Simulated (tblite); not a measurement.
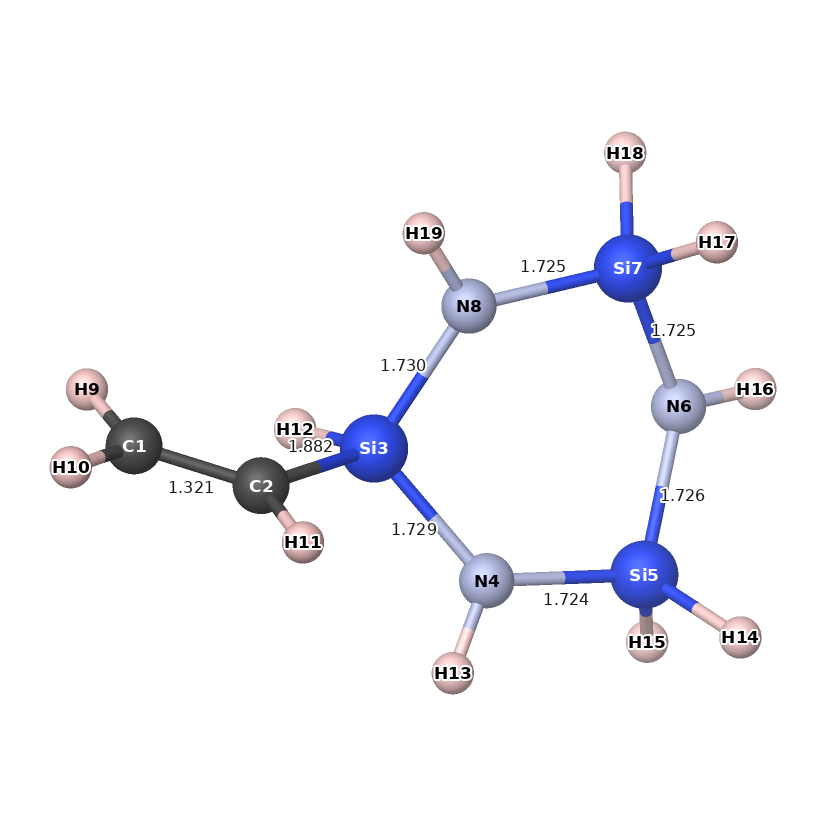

The numbers beside the sticks are distances in Å. Sticks don't show bond order. The computed structure is the end point of a GFN2-xTB optimisation. A GFN2-xTB frequency run at this geometry shows a minimum.

Assign a bond order to each marked bond.

Answer. C1–C2 double; C2–Si3 single; Si3–N4 single; Si3–N8 single; N4–Si5 single; Si5–N6 single; N6–Si7 single; Si7–N8 single.

Write the SMILES.

Answer. C=C[SiH]1N[SiH2]N[SiH2]N1

Cost: the GFN2-xTB harmonic vibrations run behind this (19 atoms in its input) took 0.81 s on one thread of Arm Neoverse V2, with a peak memory of 0.18 GiB. The host was shared with other jobs.
